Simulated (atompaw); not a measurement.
# Pseudopotential generation for lutetium: PAW (atompaw), PBE

Do these settings give a usable potential? It is generated, then checked for scattering, ghosts and hardness.

Method: atompaw 4.2.0.5, PBE, scalar-relativistic.

## 1. The design

Typed settings, in words:

```json
{
 "element": "lutetium (Lu, Z = 71)",
 "type": "PAW",
 "frozen core": "[Kr] 4d10",
 "valence charge": "25",
 "reference configuration": "4f14 5s2 5p6 5d1 6s2 6p0",
 "partial waves": "5s (bound): rc 1.30 bohr; 6s (bound): rc 1.95 bohr; 5p (bound): rc 2.25 bohr; 6p (bound, empty): rc 2.25 bohr; 5d (bound): rc 2.25 bohr; 5d channel at 1.1 Ry: rc 2.25 bohr; 4f (bound): rc 0.75 bohr; 4f channel at 1.5 Ry: rc 0.75 bohr",
 "local potential": "bessel scheme, radius 2.00 bohr",
 "core correction": "smooth core density matched at 1.75 bohr",
 "augmentation charge": "sinc compensation charge, radius 2.00 bohr; PAW radius 2.25 bohr; waves and projectors: custom rrkj vanderbiltortho"
}
```

The nodes and maxima of the atom's own shells, from an earlier all-electron run, set the scale for the radii.

All-electron outer shells of the reference configuration (PBE, scalar-relativistic, ld1.x):

```tsv
shell	level (eV)	outermost node (bohr)	outermost maximum (bohr)
4p	-358.18	0.25	0.47
4d	-191.92	0.23	0.48
5s	-61.06	0.57	1.04
5p	-31.66	0.61	1.19
4f	-9.62	–	0.47
6s	-4.66	1.41	3.08
5d	-1.75	0.68	1.84
6p	-1.34	1.73	4.26
```

## 2. The generation run

Lu.input

```
Lu 71
GGA-PBE scalarrelativistic loggrid 2001 logderivrange -6 5 276
6 6 5 4 0 0
6 1 0
5 2 1
0 0 0
c
c
c
c
v
v
c
c
c
v
v
c
c
v
v
3
2.25 2.00 2.00 1.75
n
n
y
1.1
n
y
1.5
n
custom rrkj vanderbiltortho sinc
bessel
1.30
1.95
2.25
2.25
2.25
2.25
0.75
0.75
PWSCFOUT
UPFDX 0.0125d0 UPFXMIN -7.d0 UPFZMESH 71.d0
END
```

Started as:

```console
$ atompaw < Lu.input > Lu.log
```

What the program wrote to the file Lu (summary file):

```text
 Completed calculations for Lu (AE)

 Exchange-correlation type: GGA, Perdew-Burke-Ernzerhof

 Radial integration grid is logarithmic 
 r0 =   9.6007809E-05 h =   6.8165544E-03   n =      2001 rmax =   8.0000000E+01

 Scalar relativistic calculation

 AEatom converged in  32 iterations
   nz     =  71.00
   delta  =       2.024955938860E-14

 All Electron Orbital energies:         
  n  l      occupancy      energy
  1  0      2.0000000E+00 -4.6485366E+03
  2  0      2.0000000E+00 -7.9128446E+02
  3  0      2.0000000E+00 -1.7932360E+02
  4  0      2.0000000E+00 -3.5698852E+01
  5  0      2.0000000E+00 -4.4877726E+00
  6  0      2.0000000E+00 -3.4245768E-01
  2  1      6.0000000E+00 -6.9605470E+02
  3  1      6.0000000E+00 -1.5075155E+02
  4  1      6.0000000E+00 -2.6325643E+01
  5  1      6.0000000E+00 -2.3270895E+00
  6  1      0.0000000E+00 -9.8833967E-02
  3  2      1.0000000E+01 -1.1647558E+02
  4  2      1.0000000E+01 -1.4105496E+01
  5  2      1.0000000E+00 -1.2859065E-01
  4  3      1.4000000E+01 -7.0734468E-01

 Total energy
   Total                    :   -29126.68893053200372

 ---
 Completed calculations for Lu (SC)

 Exchange-correlation type: GGA, Perdew-Burke-Ernzerhof

 Radial integration grid is logarithmic 
 r0 =   9.6007809E-05 h =   6.8165544E-03   n =      2001 rmax =   8.0000000E+01

 Scalar relativistic calculation

 SCatom converged in   4 iterations
   nz     =  71.00
   delta  =       1.061667052083E-15

 Valence Electron Orbital energies:         
  n  l      occupancy      energy
   5  0      2.0000000E+00 -4.4877726E+00
   6  0      2.0000000E+00 -3.4245768E-01
   5  1      6.0000000E+00 -2.3270895E+00
   6  1      0.0000000E+00 -9.8833967E-02
   5  2      1.0000000E+00 -1.2859065E-01
   4  3      1.4000000E+01 -7.0734467E-01

 Total energy
   Total                    :   -29126.68893054749424
   Valence                  :    -1079.82641335665426

 PAW parameters: 
       lmax =            3
         rc =    2.2635343270604360     
        irc =         1478
   rc_shape =    2.0021546717115468     
    rc_vloc =    2.0021546717115468     
    rc_core =    1.7589249027016014     
   Vloc: truncated form - Vps(r)=A.sin(qr)/r for r<rc
   Projector type: RRKJ pseudization + Vanderbilt ortho.
   Sinc^2 compensation charge shape zeroed at   2.0022E+00

 Number of basis functions     8
 No.   n  nodes  l      Energy         Cp coeff         Occ
  1    5    4    0   -0.4487773E+01 -0.2241912E+00  0.2000000E+01
  2    6    5    0   -0.3424577E+00 -0.5439444E+01  0.2000000E+01
  3    5    3    1   -0.2327090E+01 -0.1138326E+01  0.6000000E+01
  4    6    4    1   -0.9883397E-01 -0.5181298E+01  0.0000000E+00
  5    5    2    2   -0.1285906E+00  0.1018983E+04  0.1000000E+01
  6  999    3    2    0.1100000E+01  0.1960934E+02  0.0000000E+00
  7    4    0    3   -0.7073447E+00 -0.4899454E+00  0.1400000E+02
  8  999    1    3    0.1500000E+01 -0.3874233E+01  0.0000000E+00

 Eigenvalues of overlap operator (in the basis of projectors):
    1        4.54113186E-02
    2        7.09187335E-02
    3        2.19898594E-01
    4        1.63110425E+00
    5        1.87961602E+01
    6        3.71155195E+01
    7        5.66816181E+01
    8        3.25132456E+03

 Orbital leakage outside PAW augmentation regions
   orb  is_core?  %out_of_sphere
   1 0    T           0.00
   2 0    T           0.00
   3 0    T          -0.00
   4 0    T           0.00
   5 0    F           1.30
   6 0    F          88.35
   2 1    T          -0.00
   3 1    T           0.00
   4 1    T           0.00
   5 1    F           5.91
   6 1    F          97.14
   3 2    T          -0.00
   4 2    T           0.00
   5 2    F          59.43
   4 3    F           0.90

 Summary of PAW energies
   Total valence energy     :  -1079.82641579087476
   Smooth energy            :    384.13934452969687
   One center               :  -1463.96576032057169
   Smooth kinetic           :    396.05239454526679
   Vloc energy              :     18.22445332809410
   Smooth exch-corr         :    -37.25998126841636
   One-center xc            :   -563.01878336241475
```

It took 8.8 s on 1 thread of AMD EPYC 9R45, shared host.

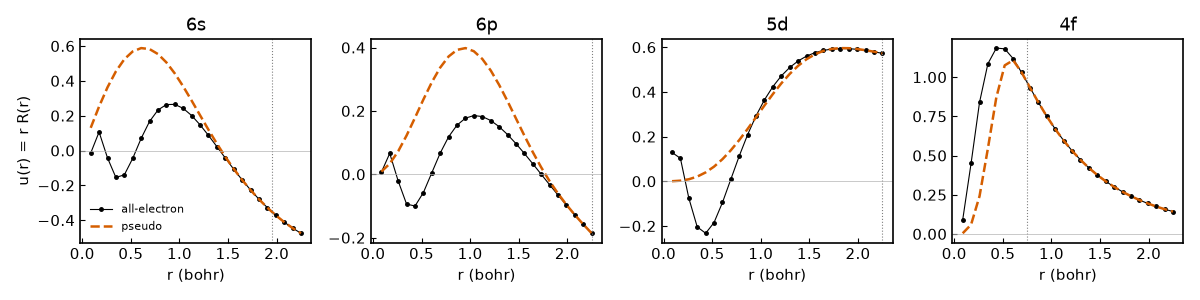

All-electron and pseudo partial waves (6s, 6p, 5d, 4f), with the matching radii dotted. The curves join 26 sampled radii, too few to resolve the innermost nodes.

## 3. Does it scatter like the atom?

Taken from the files of the generation run. The phase is arctan(r·u′/u) with u = r·R, unwrapped, with energies in Ry. A pole is an energy at which the radial function vanishes at the test radius. The pseudo phase is shifted by a multiple of π to meet the all-electron one at the reference energy. Levels narrower than the energy grid can be missing from the poles. The last column is the largest difference on the grid between −1 and +1 Ry.

| channel | radius (bohr) | reference (Ry) | poles AE | poles PS | window around the reference with phases within 0.05 rad (Ry) | largest difference near zero (rad) |
| --- | --- | --- | --- | --- | --- | --- |
| s | 2.26 | -0.34 | -4.30 | -4.30 | the whole range | 0.001 |
| p | 2.26 | -0.10 | -1.85 | -1.85 | below 2.0 | 0.002 |
| d | 2.26 | -0.13 | 1.57 | 1.57 | below 4.4 | 0.001 |
| f | 2.26 | -0.71 | -0.65 | -0.65 | the whole range | 0.002 |

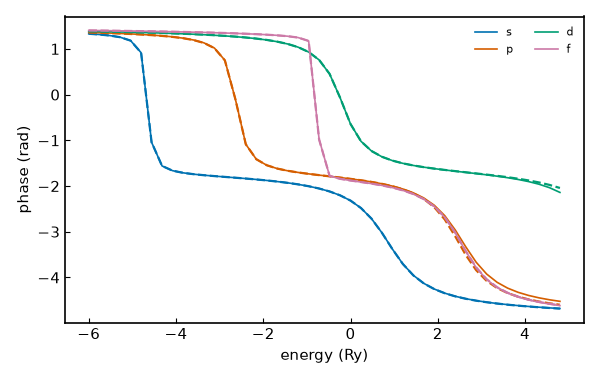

All-electron (solid) and pseudo (dashed) phases against energy.

## 4. Cutoff and ghost test in a Bessel basis

This step uses the generator's waves and projectors in a separate script. Basis: spherical Bessel functions vanishing at 20 bohr, q² up to the cutoff; potential fixed at the reference.

All-electron valence levels (Ry): 5s -4.4878, 6s -0.3425, 5p -2.3271, 6p -0.0988, 5d -0.1286, 4f -0.7073. The lowest levels of each channel (Ry) by cutoff; the last column sums, over occupied levels, occupation times the distance from the level at 400 Ry. A positive value at high cutoff is not a bound level.

| cutoff (Ry) | s #1 | s #2 | p #1 | p #2 | d #1 | f #1 | Σ f·Δε (mRy) |
| --- | --- | --- | --- | --- | --- | --- | --- |
| 8 | -4.4357 | -0.3057 | -2.2629 | -0.0760 | -0.0636 | 0.0969 | 11881.1 |
| 18 | -4.4861 | -0.3378 | -2.3267 | -0.0921 | -0.1280 | 0.0969 | 11269.1 |
| 35 | -4.4868 | -0.3423 | -2.3271 | -0.0987 | -0.1286 | 0.0969 | 11255.5 |
| 55 | -4.4875 | -0.3424 | -2.3271 | -0.0988 | -0.1286 | 0.0969 | 11253.8 |
| 90 | -4.4876 | -0.3424 | -2.3271 | -0.0988 | -0.1286 | 0.0969 | 11253.2 |
| 140 | -4.4877 | -0.3424 | -2.3271 | -0.0988 | -0.1286 | 0.0950 | 11226.8 |
| 230 | -4.4877 | -0.3424 | -2.3271 | -0.0988 | -0.1286 | -0.6988 | 112.4 |
| 400 | -4.4877 | -0.3424 | -2.3271 | -0.0988 | -0.1286 | -0.7069 | 0.0 |

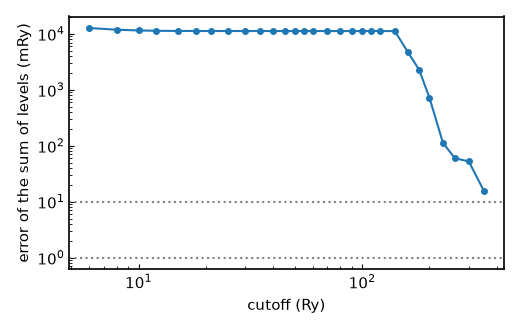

Occupation-weighted error of the valence levels against the cutoff; the dotted lines mark 10 and 1 mRy.

The sum stays within 10 mRy only somewhere over 300 Ry and within 1 mRy only somewhere over 300 Ry. The sum leaves out empty levels, which can need more. Ghost test: no level below the all-electron spectrum of its channel (s, p, d, f tested).

## 5. What came out

```
                                                quantity                                              value
               cutoffs for 10 and 1 mRy, occupied levels                        over 300 Ry and over 300 Ry
                                            bound ghosts                                         none found
largest phase difference near zero energy, channels read                                          0.002 rad
         lowest eigenvalue of the overlap (Bessel basis)                                          0.072 (s)
        share of valence orbitals outside the PAW sphere  5s 1 %, 6s 88 %, 5p 6 %, 6p 97 %, 5d 59 %, 4f 1 %
                                                UPF file                                            written
```

The potential is very hard: the looser tolerance needs over 300 Ry. The slowest occupied level is 4f: taken alone it needs over 300 Ry to come within 1 mRy, against 35 Ry for 5s. No bound ghost shows below the valence levels. Near zero energy the phases of the channels with partial waves agree within 0.002 rad. All of this concerns the isolated atom, not yet a solid.
